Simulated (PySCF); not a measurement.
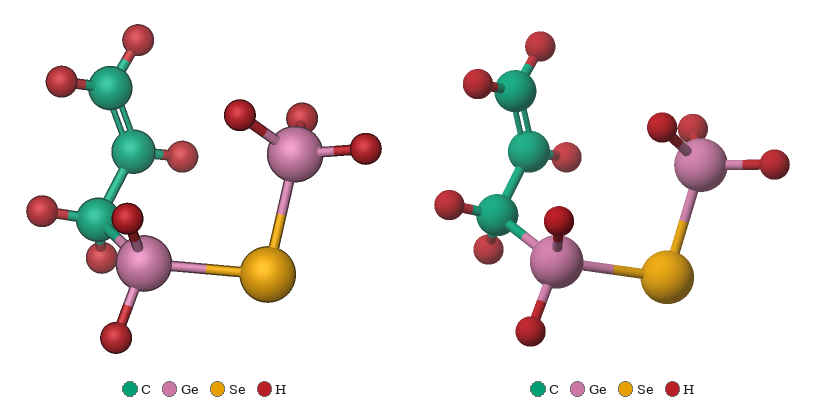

The same structure drawn twice, from different directions.

Computed geometry: GFN2-xTB optimisation. No frequency run is at hand to confirm it as a minimum.

Describe the molecule.

The molecule is C3H10Ge2Se. Its SMILES string is `C=C[CH2][GeH2][Se][GeH3]`. Among its groups: alkene. The point group is C1. Coordination: 2 C trigonal planar; 1 C tetrahedral; 2 Ge tetrahedral; 1 Se bent.

The parts below concern this one geometry. Atoms keep their numbers from picture to picture.

### Shape

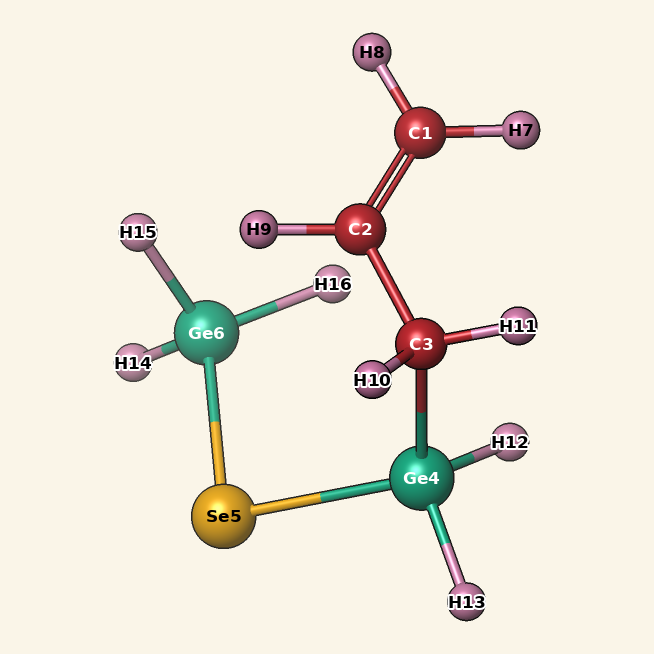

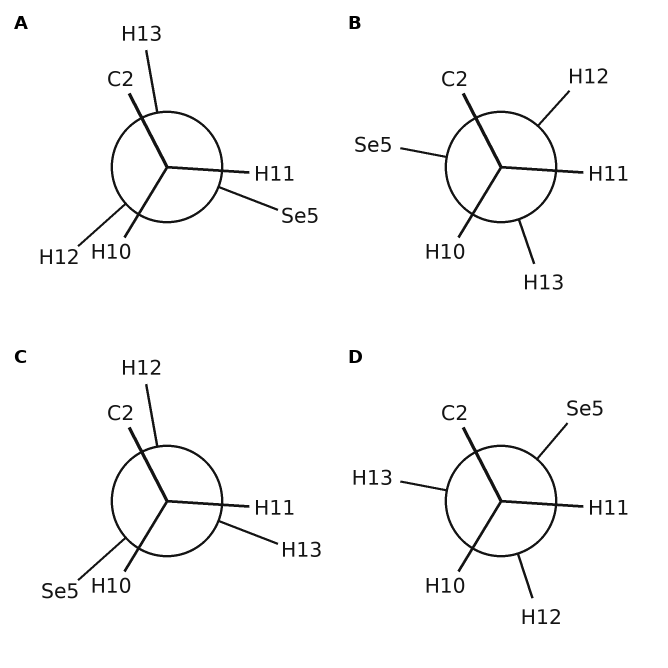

Depth is shown by fading: the farther an atom, the more it takes the colour of the background. Bonds that would overlap in a projection are set slightly apart. No frequency run is at hand to confirm it as a minimum.

Which Newman projection shows the view along C3–Ge4, with C3 in front?

Answer. B. The torsion angle C2–C3–Ge4–Se5 is −52°, synclinal (gauche).

### Electronic properties

No frequency run is at hand to confirm it as a minimum. Properties computed with PBE0/pcSseg-1, gas phase (PySCF 2.14.0).

What is the HOMO–LUMO gap?

Answer. 6.50 eV.

Give the HOMO energy (Kohn–Sham orbital) at this level.

Answer. −6.76 eV.

Give the dipole moment at this level.

Answer. 1.52 D.

### Charges

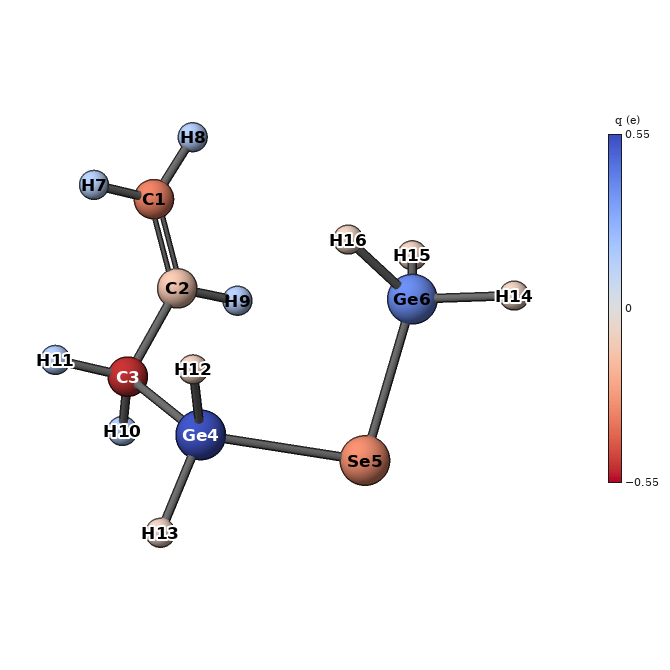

Atoms are coloured by their IAO charges. No frequency run is at hand to confirm it as a minimum. Level of theory: PBE0/pcSseg-1, gas phase (PySCF 2.14.0).

Which atom carries the highest charge (most positive or least negative)?

Answer. Ge4 (0.53 e).

And the lowest?

Answer. C3 (−0.49 e).

List the IAO charges.

```csv
atom,value (e)
C1,−0.33
C2,−0.13
C3,−0.49
Ge4,0.53
Se5,−0.30
Ge6,0.38
H7,0.14
H8,0.15
H9,0.15
H10,0.16
H11,0.15
H12,−0.09
H13,−0.08
H14,−0.08
H15,−0.09
H16,−0.08
```

### NMR shielding

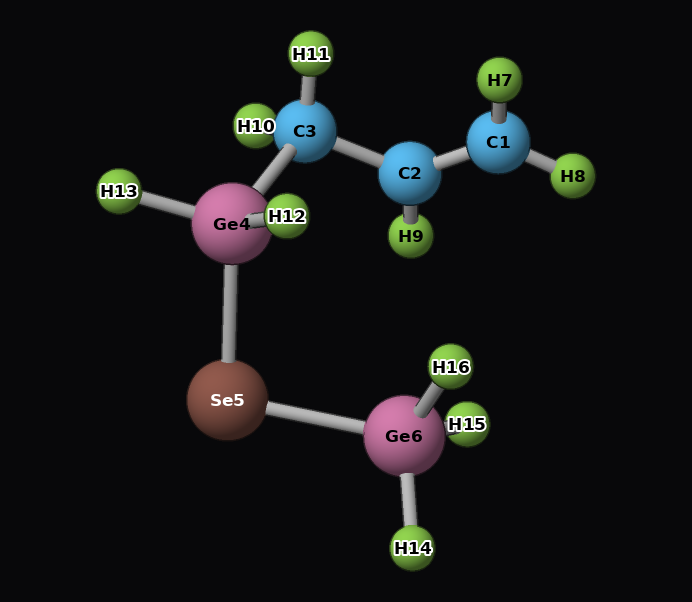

No frequency run is at hand to confirm it as a minimum. Method: GIAO PBE0/pcSseg-1 NMR shielding, non-relativistic, gas phase (PySCF 2.14.0). Principal shieldings σ11 ≤ σ22 ≤ σ33, span Ω = σ33 − σ11, skew κ = 3(σiso − σ22)/Ω.

Which C atom has the most anisotropic shielding?

Answer. C2, with a span of 247 ppm.

Give the shielding tensors of the C atoms.

```csv
atom,σ11,σ22,σ33,σiso,Ω,κ
C1,−50.5,81.2,159.0,63.2,209.5,−0.26
C2,−82.2,43.8,165.2,42.3,247.3,−0.02
C3,136.4,161.6,170.6,156.2,34.2,−0.47
```

Shieldings and span in ppm.

### Quadrupole coupling

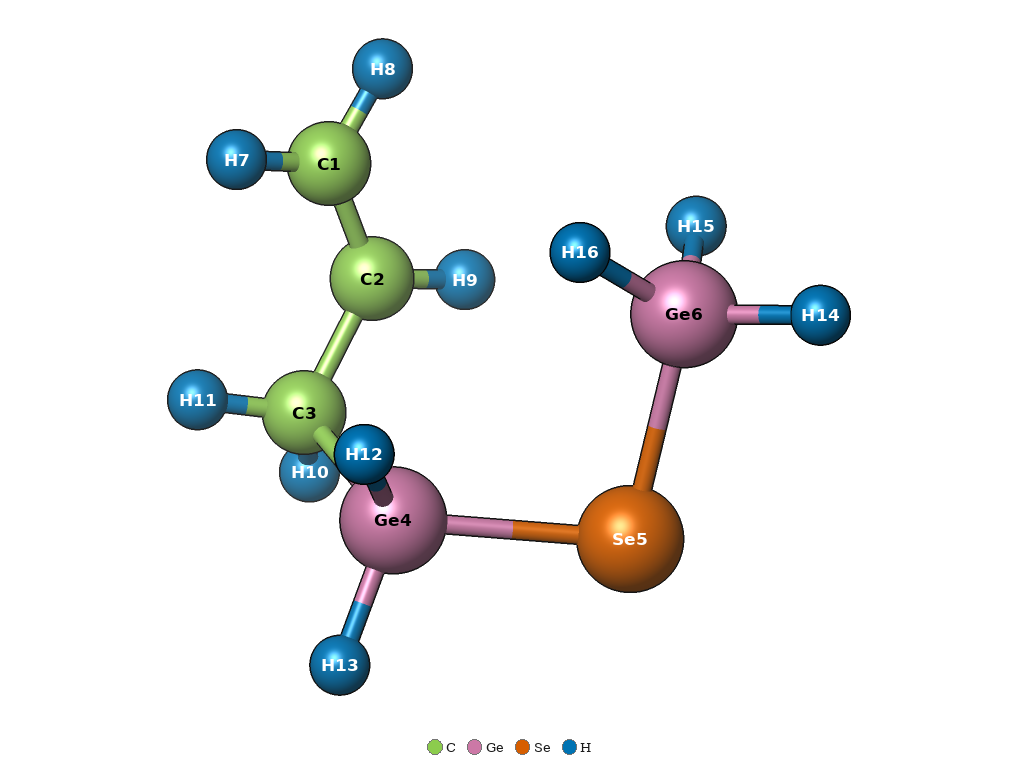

No frequency run is at hand to confirm it as a minimum. Electric field gradients from the ground-state density, PBE0/pcSseg-1 (PySCF 2.14.0), non-relativistic apart from any core potentials.

Give the largest field-gradient component, the quadrupole coupling constant and the asymmetry for 73Ge at Ge4 (Q = −196 mb), 73Ge at Ge6 (Q = −196 mb).

```csv
atom,V_zz (a.u.),e²qQ/h (MHz),η
Ge4,1.276,−58.8,0.31
Ge6,1.360,−62.6,0.03
```

The geometry is semi-empirical. Around Ge, Se such bond lengths and angles can be off by a tenth of an ångström or more and by several degrees, and values that hang on the shape move with them.

The PBE0/pcSseg-1 NMR shielding run behind this (16 atoms in its input) took 62 s on one thread (processor not recorded).
